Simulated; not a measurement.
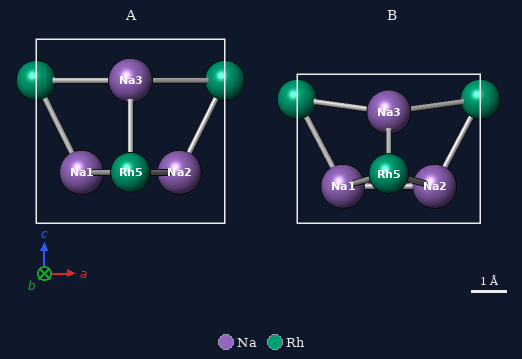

Two geometries of a crystal of Na₂Rh (built on the random type) (coarse preliminary run), drawn at one scale. One is the start of a relaxation, the other its converged end. The picture is a ball-and-stick view of the cell of the calculation, seen along the b axis.

Computed with an electronic-structure code, DFT PBE, scalar-relativistic, plane waves, PAW. (plane-wave cutoff 420 eV; k-point mesh 4 × 4 × 4; occupations gaussian; smearing width 0.1 eV; no spin polarisation; cell and atoms relaxed; force threshold 0.04 eV/Å; at most 70 steps)

**Which one is relaxed?**

Structure A is the relaxed one. Case: random cell with space group P4_2mc (No. 105). Over 7 accepted moves (9 points after the start) the energy falls by 576 meV per atom. The largest force component goes from 4.5 to 0.0051 eV/Å. The pressure goes from 16.17 to 0.00 GPa. The SCF was repeated twice at an unchanged geometry on a basis and grid sized afresh for the cell, which shifted the energy by 13.1 meV per atom at most. The largest moves relative to the cell, 0.30 Å, are those of Rh atoms. Largest moves by element: Rh 0.30 Å, Na 0.16 Å. The drawn cell changes as follows: a = b 5.310 → 5.469 Å (+3.0 %), c 4.308 → 5.329 Å (+23.7 %); the volume changes by +31.2 %. Near-neighbour distances that change, for instance: Na–Rh 2.224 → 2.972 Å, Na–Na 2.857 → 3.334 Å, Na–Na 2.655 → 2.835 Å, Na–Rh 2.852 → 2.973 Å. Among the angles between lasting bonds that change: Rh–Na–Rh 115.6° → 127.4°, Na–Na–Rh 126.7° → 116.3°, Rh–Na–Rh 111.4° → 101.8°. The space group (tolerance 0.01 Å) goes from P4_2mc (No. 105) to P4_2/mmc (No. 131).

Time and hardware: the PBE cell relaxation behind this (6 atoms in its input) took 84 s of wall time on one thread of Arm Neoverse V2, with a peak memory of 0.39 GiB. Launch command: `dft run input.yaml --threads 1 --pin off --max-ram 2560MiB --backend cpu --events-out ev --progress --plain --runs-dir out`. The host was shared, so the time is rough. The program was a development build.
